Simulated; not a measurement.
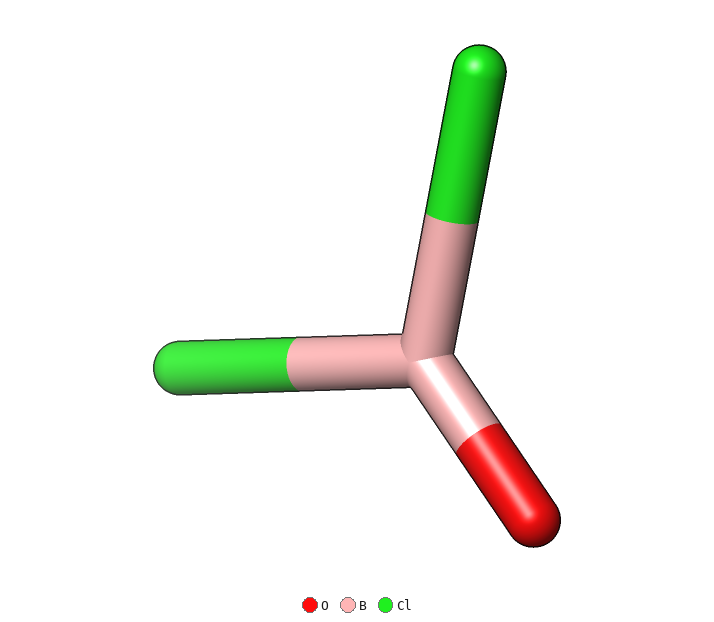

The species has charge −1 and is a spin singlet. Computed geometry: PBE0-D4/def2-TZVPD optimisation. No frequency run is at hand to confirm it as a minimum. Properties computed with RKS PBE0-D4/def2-TZVPPD.

Computed properties:

The species is BCl₂O⁻.
- HOMO energy (Kohn–Sham orbital): −2.42 eV

The PBE0-D4/def2-TZVPPD run behind this (4 atoms in its input) took 3.1 s on 2 threads of Arm Neoverse V2. The host was shared with other jobs. The program was a development build.
